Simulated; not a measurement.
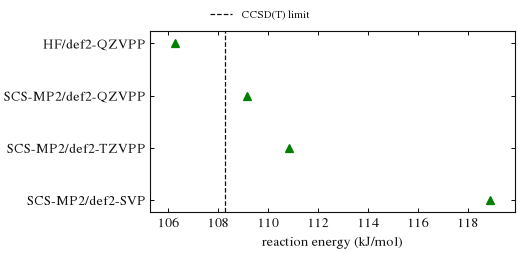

Electronic reaction energy of CH₃BSTe ([TeH]B1CS1) + CH₃Cl (CCl) → CH₃ClTe (ClC[TeH]) + CH₃BS (B1CS1) (SMILES in brackets) at several levels (functionals in def2-TZVPP unless a basis is named), isolated molecules at PBE0-D4 triple-zeta geometries, minima by their frequencies, no zero-point or thermal terms. The line is frozen-core CCSD(T) at the basis limit (MP2 extrapolated from triple and quadruple zeta, plus CCSD(T) less MP2 in a smaller set). The distance of SCS-MP2/def2-QZVPP, SCS-MP2/def2-TZVPP and SCS-MP2/def2-SVP to the limit includes basis error. Core potentials past Kr.

What do zero-point energy and temperature add?

Answer. Zero-point change −6.4 kJ/mol; at 298.15 K and 1 bar the CCSD(T) limit plus thermal terms gives an enthalpy of reaction of 101.5 and a free energy of 96.8 kJ/mol (harmonic PBE0-D4 modes, ideal gas).

Give the values.

Answer.
| level | kJ/mol | less CCSD(T) limit |
| --- | --- | --- |
| HF/def2-QZVPP | 106.3 | −2.0 |
| SCS-MP2/def2-QZVPP | 109.1 | 0.9 |
| SCS-MP2/def2-TZVPP | 110.8 | 2.6 |
| SCS-MP2/def2-SVP | 118.9 | 10.6 |
| CCSD(T) limit | 108.3 | 0.0 |

Note: outer-core shells are correlated without core-valence functions, which makes the correlated values less sure; spin-orbit coupling is left out, and with Te it can shift these values.
